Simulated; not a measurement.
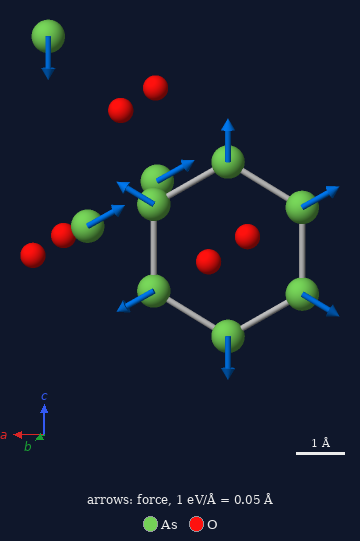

Starting geometry of a crystal of As$_{3}$O$_{2}$ (a generated structure, set up in Fmmm) (coarse preliminary run) with the computed forces as blue arrows. Style: ball-and-stick. Shown: the atoms within 4.2 Å of the atom that moves most (axes of the conventional cell (4 times the calculation's cell)), from a free direction. Lengths and directions refer to the drawn axes.

Computed with an electronic-structure code, DFT PBE, scalar-relativistic, plane waves, PAW. Settings: plane-wave cutoff 420 eV; k-point mesh 4 × 4 × 4; occupations gaussian; smearing width 0.1 eV; no spin polarisation; cell and atoms relaxed; force threshold 0.04 eV/Å; at most 70 steps.

Q: Is this structure relaxed? If not, where do the atoms go?

A: It isn't relaxed: the largest force vector, on As atoms, is 18.54 eV/Å. The atoms end up moving mostly along the starting forces (cosine between the two patterns 0.86). Over 25 accepted moves (31 points after the start) the energy falls by 3280 meV per atom. Largest force component: 19 eV/Å at the start, 0.024 eV/Å at the end. Pressure: 44.50 GPa at the start and 0.14 GPa at the end. The line search rejected the trial steps at points 9, 16, 18 of the run, counted from 0. At 3 points the geometry stayed and the basis and grid were re-selected for the new cell (energy shift of 57.7 meV per atom at most each time). The largest moves relative to the cell, 1.83 Å, are those of As atoms. Largest moves by element: As 1.83 Å, O 0.02 Å. Cell: a 7.658 → 10.983 Å (+43.4 %), b 8.261 → 5.754 Å (−30.4 %), c 12.507 → 10.368 Å (−17.1 %). Volume −17.2 %. Near-neighbour distances that change, for instance: As–As 3.162 → 7.920 Å, As–As 1.832 → 3.974 Å, As–As 3.176 → 5.112 Å, As–As 4.159 → 2.480 Å. New near contacts form: As–As (4.16 → 2.48 Å), As–O (3.04 → 2.20 Å). Near contacts open: As–As (1.83 → 3.97 Å). The space group stays Fmmm (No. 69). Cost: 17 min on 1 thread of Arm Neoverse N1, on a shared host, peak memory 0.58 GiB.
